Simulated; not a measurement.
**C3H6O2: geometry at several levels**

Aim: geometry at several levels, for C3H6O2, with the cost of each level.

Method: the levels named in each step.

**1. The structure to begin with**

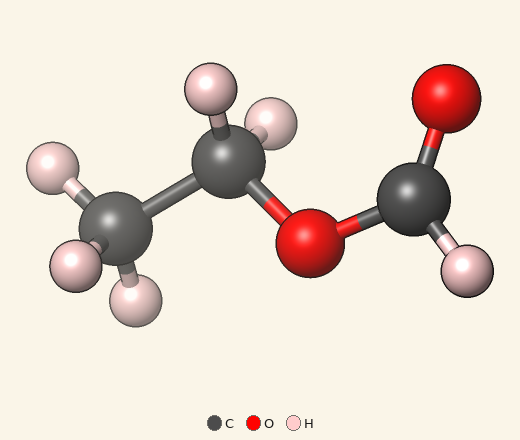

Start, viewed from a chosen angle; carbon dark grey, oxygen red, hydrogen pink.

Structure file:

```xyz
11

C    -2.2782   -0.1699   -0.1798
C    -0.8970    0.2331    0.2998
O     0.0798   -0.4218   -0.5229
C     1.3437   -0.1804   -0.2397
O     1.7580    0.5285    0.6295
H    -2.4016   -1.2461   -0.1072
H    -3.0324    0.3171    0.4316
H    -2.4155    0.1268   -1.2171
H    -0.7323   -0.0638    1.3414
H    -0.7463    1.3159    0.2259
H     1.9804   -0.7449   -0.9424
```

**2. A rough first relaxation, PBE-D4/def2-SVP**

This run stands in another session on the same molecule. It ended at:

```xyz
11

C    -2.2800   -0.1699   -0.1809
C    -0.9019    0.2333    0.3001
O     0.0754   -0.4328   -0.5358
C     1.3653   -0.1820   -0.2418
O     1.7646    0.5393    0.6449
H    -2.4232   -1.2662   -0.1073
H    -3.0561    0.3227    0.4378
H    -2.4375    0.1292   -1.2362
H    -0.7227   -0.0552    1.3577
H    -0.7369    1.3301    0.2371
H     2.0117   -0.7541   -0.9567
```

**3. Relaxation, r2SCAN-D4/def2-TZVPP**

File input.yaml:

```yaml
crystal:
  periodic: [false, false, false]
  atoms:
    - { symbol: C, position_ang: [-2.2799875, -0.16986551, -0.18086819] }
    - { symbol: C, position_ang: [-0.90192887, 0.23333303, 0.30005688] }
    - { symbol: O, position_ang: [0.07544172, -0.43282321, -0.53575406] }
    - { symbol: C, position_ang: [1.36527836, -0.18203085, -0.24177979] }
    - { symbol: O, position_ang: [1.76460906, 0.53929603, 0.64490626] }
    - { symbol: H, position_ang: [-2.42321112, -1.2662147, -0.1072787] }
    - { symbol: H, position_ang: [-3.05609371, 0.32272261, 0.43784607] }
    - { symbol: H, position_ang: [-2.43751431, 0.12920677, -1.2361608] }
    - { symbol: H, position_ang: [-0.72273374, -0.05518006, 1.3577165] }
    - { symbol: H, position_ang: [-0.73692362, 1.33005596, 0.2371011] }
    - { symbol: H, position_ang: [2.01165372, -0.75414006, -0.95666526] }
basis:
  gaussian: { orbitals: def2-TZVPP }
hamiltonian:
  xc: r2scan
  dispersion: d4
relax:
  f_tol: 0.002
  max_steps: 150
```

The run is started by

```console
> dft run input.yaml --threads 4 --pin off --max-ram 10240MiB --backend cpu --events-out ev --progress --plain --runs-dir out
```

Log:

```text
Warning: RAYON_NUM_THREADS=4 ignored (pool sized by the plan → 4); use --threads N
The last accepted step is kept in <dir> (removed where the run ends without a failure and the disk answers)
Engine: dft, x86_64-unknown-linux-gnu
Functional definition: r2SCAN
  parameter k0 = 0.174
  parameter k1 = 0.065
  parameter a1 = 4.9479
  exchange = r2scan_x(k0 = k0, k1 = k1, a1 = a1)
  correlation = r2scan_c
1196 factors; their error is unknown
mean field evaluation 1: about -7292.4612 eV, gradient 7.0e1 eV
mean field evaluation 2: about -7279.0557 eV, gradient 1.1e2 eV
mean field evaluation 4: about -7301.9597 eV, gradient 9.0e0 eV
mean field evaluation 8: about -7302.1163 eV, gradient 3.6e-1 eV
mean field evaluation 16: about -7302.0846 eV, gradient 6.0e-4 eV
mean field -7302.08462397 eV, -268.3466604001 hartree, gradient 7.2e-5 eV, S^2 0.000000; 0 other end points of the search recorded, 0 dependent functions left out
the calculation of the forces begins
reference -7302.08463538 eV, -268.3466608196 hartree; 20, 20 occupied and 219, 219 virtual orbitals, 1196 factors
relax step   1: F+E_penalty+E_count = -7302.12762007 eV  Δ(F+E_penalty+E_count) = +0.000e0 eV  max|allowed force component| = 6.848e-1 eV/Å  Δτ_max = 0.0000 Å  (31 SCF iters, accepted)
these checks for a lower state are left out or cut short: starts, cluster_reference, orbital_swaps, neighbouring_geometries, increment
1196 factors; their error is unknown
mean field -7302.12252331 eV, -268.3480531753 hartree, gradient 1.7e-5 eV, S^2 0.000000; 0 other end points of the search recorded, 0 dependent functions left out
the calculation of the forces begins
reference -7302.12253465 eV, -268.3480535919 hartree; 20, 20 occupied and 219, 219 virtual orbitals, 1196 factors
relax step   2: F+E_penalty+E_count = -7302.16563020 eV  Δ(F+E_penalty+E_count) = -3.801e-2 eV  max|allowed force component| = 1.887e-1 eV/Å  Δτ_max = 0.0222 Å  (36 SCF iters, accepted)
these checks for a lower state are left out or cut short: starts, cluster_reference, orbital_swaps, neighbouring_geometries, increment
1196 factors; their error is unknown
mean field evaluation 32: about -7302.1260 eV, gradient 1.3e-5 eV
mean field -7302.12596307 eV, -268.3481795842 hartree, gradient 1.7e-5 eV, S^2 0.000000; 0 other end points of the search recorded, 0 dependent functions left out
the calculation of the forces begins
reference -7302.12597437 eV, -268.3481799994 hartree; 20, 20 occupied and 219, 219 virtual orbitals, 1196 factors
relax step   3: F+E_penalty+E_count = -7302.16908681 eV  Δ(F+E_penalty+E_count) = -3.457e-3 eV  max|allowed force component| = 6.351e-2 eV/Å  Δτ_max = 0.0081 Å  (36 SCF iters, accepted)
these checks for a lower state are left out or cut short: starts, cluster_reference, orbital_swaps, neighbouring_geometries, increment
1196 factors; their error is unknown
mean field -7302.12499695 eV, -268.3481440799 hartree, gradient 1.7e-5 eV, S^2 0.000000; 0 other end points of the search recorded, 0 dependent functions left out
the calculation of the forces begins
reference -7302.12500825 eV, -268.3481444950 hartree; 20, 20 occupied and 219, 219 virtual orbitals, 1196 factors
relax step   4: F+E_penalty+E_count = -7302.16812584 eV  Δ(F+E_penalty+E_count) = +9.610e-4 eV  max|allowed force component| = 1.419e-1 eV/Å  Δτ_max = 0.0118 Å  (36 SCF iters, rejected (line search))
these checks for a lower state are left out or cut short: starts, cluster_reference, orbital_swaps, neighbouring_geometries, increment
1196 factors; their error is unknown
mean field -7302.12602472 eV, -268.3481818495 hartree, gradient 1.7e-5 eV, S^2 0.000000; 0 other end points of the search recorded, 0 dependent functions left out
the calculation of the forces begins
reference -7302.12603602 eV, -268.3481822648 hartree; 20, 20 occupied and 219, 219 virtual orbitals, 1196 factors
relax step   5: F+E_penalty+E_count = -7302.16914627 eV  Δ(F+E_penalty+E_count) = -5.946e-5 eV  max|allowed force component| = 6.980e-2 eV/Å  Δτ_max = 0.0059 Å  (36 SCF iters, accepted)
these checks for a lower state are left out or cut short: starts, cluster_reference, orbital_swaps, neighbouring_geometries, increment
1196 factors; their error is unknown
mean field -7302.12615755 eV, -268.3481867312 hartree, gradient 1.7e-5 eV, S^2 0.000000; 0 other end points of the search recorded, 0 dependent functions left out
the calculation of the forces begins
reference -7302.12616885 eV, -268.3481871464 hartree; 20, 20 occupied and 219, 219 virtual orbitals, 1196 factors
relax step   6: F+E_penalty+E_count = -7302.16928328 eV  Δ(F+E_penalty+E_count) = -1.370e-4 eV  max|allowed force component| = 6.920e-3 eV/Å  Δτ_max = 0.0037 Å  (37 SCF iters, accepted)
these checks for a lower state are left out or cut short: starts, cluster_reference, orbital_swaps, neighbouring_geometries, increment
1196 factors; their error is unknown
mean field -7302.12616318 eV, -268.3481869379 hartree, gradient 1.7e-5 eV, S^2 0.000000; 0 other end points of the search recorded, 0 dependent functions left out
the calculation of the forces begins
reference -7302.12617448 eV, -268.3481873531 hartree; 20, 20 occupied and 219, 219 virtual orbitals, 1196 factors
relax step   7: F+E_penalty+E_count = -7302.16928909 eV  Δ(F+E_penalty+E_count) = -5.802e-6 eV  max|allowed force component| = 3.675e-3 eV/Å  Δτ_max = 0.0007 Å  (37 SCF iters, accepted)
these checks for a lower state are left out or cut short: starts, cluster_reference, orbital_swaps, neighbouring_geometries, increment
1196 factors; their error is unknown
mean field evaluation 64: about -7302.1257 eV, gradient 6.7e-1 eV
mean field -7302.12616462 eV, -268.3481869909 hartree, gradient 1.7e-5 eV, S^2 0.000000; 0 other end points of the search recorded, 0 dependent functions left out
the calculation of the forces begins
reference -7302.12617592 eV, -268.3481874061 hartree; 20, 20 occupied and 219, 219 virtual orbitals, 1196 factors
relax step   8: F+E_penalty+E_count = -7302.16929118 eV  Δ(F+E_penalty+E_count) = -2.091e-6 eV  max|allowed force component| = 2.401e-3 eV/Å  Δτ_max = 0.0006 Å  (37 SCF iters, accepted)
these checks for a lower state are left out or cut short: starts, cluster_reference, orbital_swaps, neighbouring_geometries, increment
1196 factors; their error is unknown
mean field -7302.12616497 eV, -268.3481870038 hartree, gradient 1.7e-5 eV, S^2 0.000000; 0 other end points of the search recorded, 0 dependent functions left out
the calculation of the forces begins
reference -7302.12617627 eV, -268.3481874190 hartree; 20, 20 occupied and 219, 219 virtual orbitals, 1196 factors
relax step   9: F+E_penalty+E_count = -7302.16929171 eV  Δ(F+E_penalty+E_count) = -5.319e-7 eV  max|allowed force component| = 1.813e-3 eV/Å  Δτ_max = 0.0004 Å  (37 SCF iters, accepted)
1196 factors; their error is unknown
mean field evaluation 96: about -7302.1262 eV, gradient 1.8e-3 eV
mean field -7302.12616497 eV, -268.3481870038 hartree, gradient 1.7e-5 eV, S^2 0.000000; 1 other end points of the search recorded, 0 dependent functions left out
the calculation of the forces begins
reference -7302.12617627 eV, -268.3481874190 hartree; 20, 20 occupied and 219, 219 virtual orbitals, 1196 factors
Total energy: -7302.16930301 eV, -268.3497722973 hartree
Atom 0 at    -2.271717    -0.168200    -0.178730 Å, force    -0.000094     0.000202     0.000259 eV/Å
Atom 1 at    -0.903108     0.236537     0.302970 Å, force     0.000193     0.000136    -0.000353 eV/Å
Atom 2 at     0.069503    -0.435288    -0.539725 Å, force     0.000765     0.000058     0.000454 eV/Å
Atom 3 at     1.349410    -0.183637    -0.242766 Å, force    -0.001813    -0.000262    -0.000258 eV/Å
Atom 4 at     1.740621     0.532273     0.638807 Å, force     0.000872     0.000445     0.000308 eV/Å
Atom 5 at    -2.407510    -1.247839    -0.104505 Å, force    -0.000055     0.000036    -0.000098 eV/Å
Atom 6 at    -3.034630     0.316789     0.432457 Å, force     0.000007     0.000368    -0.000000 eV/Å
Atom 7 at    -2.423329     0.129260    -1.217041 Å, force     0.000131    -0.000581    -0.000249 eV/Å
Atom 8 at    -0.720266    -0.058193     1.338352 Å, force    -0.000102    -0.000394    -0.000186 eV/Å
Atom 9 at    -0.735014     1.312859     0.228066 Å, force    -0.000210     0.000071     0.000415 eV/Å
Atom 10 at     1.994631    -0.740202    -0.938766 Å, force     0.000308    -0.000081    -0.000292 eV/Å
Dipole moment:    -0.403927    -0.136054    -0.163596 e Å
```

It took 52 s on 4 threads of Intel Xeon at 2.50GHz (Skylake/Cascade Lake), shared host; peak memory 0.58 GiB.

Step by step:

```csv
step,E - E(step 1) (eV),largest force component (eV/Å)
1,0.0000,0.6848
2,-0.0380,0.1887
3,-0.0415,0.0635
4,-0.0405,0.1419
5,-0.0415,0.0698
6,-0.0417,0.0069
7,-0.0417,0.0037
8,-0.0417,0.0024
9,-0.0417,0.0018
```

Step 1 is the start. Step 4 was tried and not accepted.

Before: Bond lengths: C1–C2 1.514 Å, C2–O3 1.448 Å, O3–C4 1.346 Å, C4–O5 1.211 Å, C1–H6 1.108 Å, C1–H7 1.108 Å, C1–H8 1.108 Å, C2–H9 1.111 Å, C2–H10 1.111 Å, C4–H11 1.121 Å. Angles (14 of 16 angles, heavy atoms first): C1–C2–O3 108.0°, C2–O3–C4 115.8°, O3–C4–O5 125.9°, C1–C2–H9 112.3°, C1–C2–H10 112.3°, O3–C2–H9 108.7°, O3–C2–H10 108.7°, C2–C1–H6 111.1°, C2–C1–H7 110.0°, C2–C1–H8 111.1°, O3–C4–H11 108.5°, O5–C4–H11 125.5°, H9–C2–H10 106.6°, H6–C1–H7 108.2°.

After: Bond lengths: C1–C2 1.506 Å, C2–O3 1.452 Å, O3–C4 1.338 Å, C4–O5 1.201 Å, C1–H6 1.091 Å, C1–H7 1.091 Å, C1–H8 1.091 Å, C2–H9 1.092 Å, C2–H10 1.092 Å, C4–H11 1.100 Å. Angles (14 of 16 angles, heavy atoms first): C1–C2–O3 107.4°, C2–O3–C4 115.2°, O3–C4–O5 125.9°, C1–C2–H9 112.5°, C1–C2–H10 112.5°, O3–C2–H9 108.3°, O3–C2–H10 108.3°, C2–C1–H6 110.9°, C2–C1–H7 109.7°, C2–C1–H8 110.9°, O3–C4–H11 109.0°, O5–C4–H11 125.1°, H9–C2–H10 107.8°, H6–C1–H7 108.3°.

**4. Relaxation, B3LYP-D4/def2-TZVPP**

Changes to input.yaml since step 3:

```diff
@@ -17,3 +17,3 @@
 hamiltonian:
-  xc: r2scan
+  xc: { name: B3LYP }
   dispersion: d4
```

The run is started by

```console
> dft run input.yaml --threads 4 --pin off --max-ram 10240MiB --backend cpu --events-out ev --progress --plain --runs-dir out
```

Log:

```text
Warning: RAYON_NUM_THREADS=4 ignored (pool sized by the plan → 4); use --threads N
[... 2 set-up lines as earlier in the session ...]
Functional definition: B3LYP
  parameter a0 = 0.2
  parameter ax = 0.72
  parameter ac = 0.81
  exchange = (1 - a0 - ax)*slater_x + ax*b88_x + a0*exact_x
  correlation = (1 - ac)*vwn_rpa_c + ac*lyp_c
1196 factors; their error is unknown
mean field evaluation 1: about -7297.0278 eV, gradient 6.9e1 eV
mean field evaluation 2: about -7286.2686 eV, gradient 1.0e2 eV
mean field evaluation 4: about -7306.1404 eV, gradient 7.2e0 eV
mean field evaluation 8: about -7306.2322 eV, gradient 2.0e-1 eV
mean field evaluation 16: about -7306.2236 eV, gradient 8.2e-4 eV
mean field -7306.22359866 eV, -268.4987649147 hartree, gradient 2.3e-5 eV, S^2 0.000000; 0 other end points of the search recorded, 0 dependent functions left out
the calculation of the forces begins
reference -7306.22387085 eV, -268.4987749175 hartree; 20, 20 occupied and 219, 219 virtual orbitals, 1196 factors
relax step   1: F+E_penalty+E_count = -7306.48810748 eV  Δ(F+E_penalty+E_count) = +0.000e0 eV  max|allowed force component| = 8.092e-1 eV/Å  Δτ_max = 0.0000 Å  (31 SCF iters, accepted)
these checks for a lower state are left out or cut short: starts, cluster_reference, orbital_swaps, neighbouring_geometries, increment
1196 factors; their error is unknown
mean field -7306.26735053 eV, -268.5003727660 hartree, gradient 1.1e-5 eV, S^2 0.000000; 0 other end points of the search recorded, 0 dependent functions left out
the calculation of the forces begins
reference -7306.26762074 eV, -268.5003826962 hartree; 20, 20 occupied and 219, 219 virtual orbitals, 1196 factors
relax step   2: F+E_penalty+E_count = -7306.53247278 eV  Δ(F+E_penalty+E_count) = -4.437e-2 eV  max|allowed force component| = 2.039e-1 eV/Å  Δτ_max = 0.0185 Å  (33 SCF iters, accepted)
these checks for a lower state are left out or cut short: starts, cluster_reference, orbital_swaps, neighbouring_geometries, increment
1196 factors; their error is unknown
mean field evaluation 32: about -7306.2712 eV, gradient 1.1e-2 eV
mean field -7306.27124730 eV, -268.5005159698 hartree, gradient 9.8e-6 eV, S^2 0.000000; 0 other end points of the search recorded, 0 dependent functions left out
the calculation of the forces begins
reference -7306.27151653 eV, -268.5005258638 hartree; 20, 20 occupied and 219, 219 virtual orbitals, 1196 factors
relax step   3: F+E_penalty+E_count = -7306.53651276 eV  Δ(F+E_penalty+E_count) = -4.040e-3 eV  max|allowed force component| = 8.729e-2 eV/Å  Δτ_max = 0.0073 Å  (36 SCF iters, accepted)
these checks for a lower state are left out or cut short: starts, cluster_reference, orbital_swaps, neighbouring_geometries, increment
1196 factors; their error is unknown
mean field -7306.27094559 eV, -268.5005048821 hartree, gradient 9.9e-6 eV, S^2 0.000000; 0 other end points of the search recorded, 0 dependent functions left out
the calculation of the forces begins
reference -7306.27121461 eV, -268.5005147685 hartree; 20, 20 occupied and 219, 219 virtual orbitals, 1196 factors
relax step   4: F+E_penalty+E_count = -7306.53614080 eV  Δ(F+E_penalty+E_count) = +3.720e-4 eV  max|allowed force component| = 8.242e-2 eV/Å  Δτ_max = 0.0043 Å  (35 SCF iters, rejected (line search))
these checks for a lower state are left out or cut short: starts, cluster_reference, orbital_swaps, neighbouring_geometries, increment
1196 factors; their error is unknown
mean field -7306.27142667 eV, -268.5005225616 hartree, gradient 9.9e-6 eV, S^2 0.000000; 0 other end points of the search recorded, 0 dependent functions left out
the calculation of the forces begins
reference -7306.27169585 eV, -268.5005324535 hartree; 20, 20 occupied and 219, 219 virtual orbitals, 1196 factors
relax step   5: F+E_penalty+E_count = -7306.53668749 eV  Δ(F+E_penalty+E_count) = -1.747e-4 eV  max|allowed force component| = 2.705e-2 eV/Å  Δτ_max = 0.0021 Å  (36 SCF iters, accepted)
these checks for a lower state are left out or cut short: starts, cluster_reference, orbital_swaps, neighbouring_geometries, increment
1196 factors; their error is unknown
mean field -7306.27145899 eV, -268.5005237494 hartree, gradient 9.9e-6 eV, S^2 0.000000; 0 other end points of the search recorded, 0 dependent functions left out
the calculation of the forces begins
reference -7306.27172818 eV, -268.5005336419 hartree; 20, 20 occupied and 219, 219 virtual orbitals, 1196 factors
relax step   6: F+E_penalty+E_count = -7306.53671518 eV  Δ(F+E_penalty+E_count) = -2.769e-5 eV  max|allowed force component| = 7.252e-3 eV/Å  Δτ_max = 0.0010 Å  (36 SCF iters, accepted)
these checks for a lower state are left out or cut short: starts, cluster_reference, orbital_swaps, neighbouring_geometries, increment
1196 factors; their error is unknown
mean field -7306.27146615 eV, -268.5005240125 hartree, gradient 9.9e-6 eV, S^2 0.000000; 0 other end points of the search recorded, 0 dependent functions left out
the calculation of the forces begins
reference -7306.27173536 eV, -268.5005339055 hartree; 20, 20 occupied and 219, 219 virtual orbitals, 1196 factors
relax step   7: F+E_penalty+E_count = -7306.53671776 eV  Δ(F+E_penalty+E_count) = -2.584e-6 eV  max|allowed force component| = 9.732e-3 eV/Å  Δτ_max = 0.0014 Å  (36 SCF iters, accepted)
these checks for a lower state are left out or cut short: starts, cluster_reference, orbital_swaps, neighbouring_geometries, increment
1196 factors; their error is unknown
mean field evaluation 64: about -7306.2791 eV, gradient 2.9e-4 eV
mean field -7306.27146893 eV, -268.5005241145 hartree, gradient 9.8e-6 eV, S^2 0.000000; 0 other end points of the search recorded, 0 dependent functions left out
the calculation of the forces begins
reference -7306.27173813 eV, -268.5005340076 hartree; 20, 20 occupied and 219, 219 virtual orbitals, 1196 factors
relax step   8: F+E_penalty+E_count = -7306.53671983 eV  Δ(F+E_penalty+E_count) = -2.062e-6 eV  max|allowed force component| = 7.782e-4 eV/Å  Δτ_max = 0.0003 Å  (36 SCF iters, accepted)
1196 factors; their error is unknown
mean field evaluation 96: about -7306.2715 eV, gradient 2.6e-5 eV
mean field -7306.27146893 eV, -268.5005241145 hartree, gradient 9.8e-6 eV, S^2 0.000000; 1 other end points of the search recorded, 0 dependent functions left out
the calculation of the forces begins
reference -7306.27173813 eV, -268.5005340076 hartree; 20, 20 occupied and 219, 219 virtual orbitals, 1196 factors
Total energy: -7306.53698903 eV, -268.5102817982 hartree
Atom 0 at    -2.274582    -0.169645    -0.180564 Å, force    -0.000132    -0.000088    -0.000263 eV/Å
Atom 1 at    -0.905061     0.238989     0.306653 Å, force    -0.000622     0.000440     0.000171 eV/Å
Atom 2 at     0.074784    -0.426768    -0.528947 Å, force     0.000691     0.000290     0.000437 eV/Å
Atom 3 at     1.357346    -0.184729    -0.244705 Å, force     0.000699    -0.000030     0.000053 eV/Å
Atom 4 at     1.764443     0.526882     0.631125 Å, force    -0.000778    -0.000094    -0.000276 eV/Å
Atom 5 at    -2.409959    -1.248463    -0.106327 Å, force    -0.000065     0.000108    -0.000014 eV/Å
Atom 6 at    -3.039848     0.314212     0.427350 Å, force    -0.000174     0.000048     0.000059 eV/Å
Atom 7 at    -2.424473     0.126153    -1.218699 Å, force     0.000116     0.000041     0.000160 eV/Å
Atom 8 at    -0.731692    -0.054027     1.342056 Å, force     0.000208    -0.000161     0.000191 eV/Å
Atom 9 at    -0.746038     1.314873     0.234497 Å, force    -0.000096    -0.000258    -0.000130 eV/Å
Atom 10 at     1.993670    -0.743117    -0.943321 Å, force     0.000152    -0.000295    -0.000388 eV/Å
Dipole moment:    -0.404924    -0.138235    -0.166178 e Å
```

Wall time 60 s (4 threads of Intel Xeon at 2.50GHz (Skylake/Cascade Lake), shared host); peak memory 0.6 GiB.

Step by step:

```
step  energy from step 1 (eV)  largest force component (eV/Å)
   1                   0.0000                          0.8092
   2                  -0.0444                          0.2039
   3                  -0.0484                          0.0873
   4                  -0.0480                          0.0824
   5                  -0.0486                          0.0270
   6                  -0.0486                          0.0073
   7                  -0.0486                          0.0097
   8                  -0.0486                          0.0008
```

Step 1 is the start. Step 4 was tried and not accepted.

Before: Bond lengths: C1–C2 1.514 Å, C2–O3 1.448 Å, O3–C4 1.346 Å, C4–O5 1.211 Å, C1–H6 1.108 Å, C1–H7 1.108 Å, C1–H8 1.108 Å, C2–H9 1.111 Å, C2–H10 1.111 Å, C4–H11 1.121 Å. Angles (14 of 16 angles, heavy atoms first): C1–C2–O3 108.0°, C2–O3–C4 115.8°, O3–C4–O5 125.9°, C1–C2–H9 112.3°, C1–C2–H10 112.3°, O3–C2–H9 108.7°, O3–C2–H10 108.7°, C2–C1–H6 111.1°, C2–C1–H7 110.0°, C2–C1–H8 111.1°, O3–C4–H11 108.5°, O5–C4–H11 125.5°, H9–C2–H10 106.6°, H6–C1–H7 108.2°.

After: Bond lengths: C1–C2 1.510 Å, C2–O3 1.450 Å, O3–C4 1.336 Å, C4–O5 1.200 Å, C1–H6 1.090 Å, C1–H7 1.091 Å, C1–H8 1.090 Å, C2–H9 1.090 Å, C2–H10 1.090 Å, C4–H11 1.098 Å. Angles (14 of 16 angles, heavy atoms first): C1–C2–O3 107.6°, C2–O3–C4 116.3°, O3–C4–O5 126.1°, C1–C2–H9 112.2°, C1–C2–H10 112.2°, O3–C2–H9 108.5°, O3–C2–H10 108.5°, C2–C1–H6 111.0°, C2–C1–H7 109.7°, C2–C1–H8 111.0°, O3–C4–H11 109.2°, O5–C4–H11 124.7°, H9–C2–H10 107.8°, H6–C1–H7 108.3°.

**5. Geometries side by side**

```csv
level,C1–C2 (Å),C2–O3 (Å),O3–C4 (Å),rotational constants (MHz),dipole (D),CPU time
r2SCAN-D4/def2-TZVPP,1.5063,1.4517,1.3378,"17838, 2907.6, 2580.5",2.19,3.1 min
B3LYP-D4/def2-TZVPP,1.5100,1.4497,1.3358,"18092, 2877.4, 2561.6",2.20,3.5 min
```

Constants are for the commonest isotopes at the equilibrium geometry; times are CPU times of the relaxations.

**6. Outcome**

```
                    quantity    value
C1–C2 at B3LYP-D4/def2-TZVPP  1.510 Å
C2–O3 at B3LYP-D4/def2-TZVPP  1.450 Å
O3–C4 at B3LYP-D4/def2-TZVPP  1.336 Å
```

The C1–C2 distance spreads over 0.004 Å, from r2SCAN-D4/def2-TZVPP (shortest) to B3LYP-D4/def2-TZVPP.
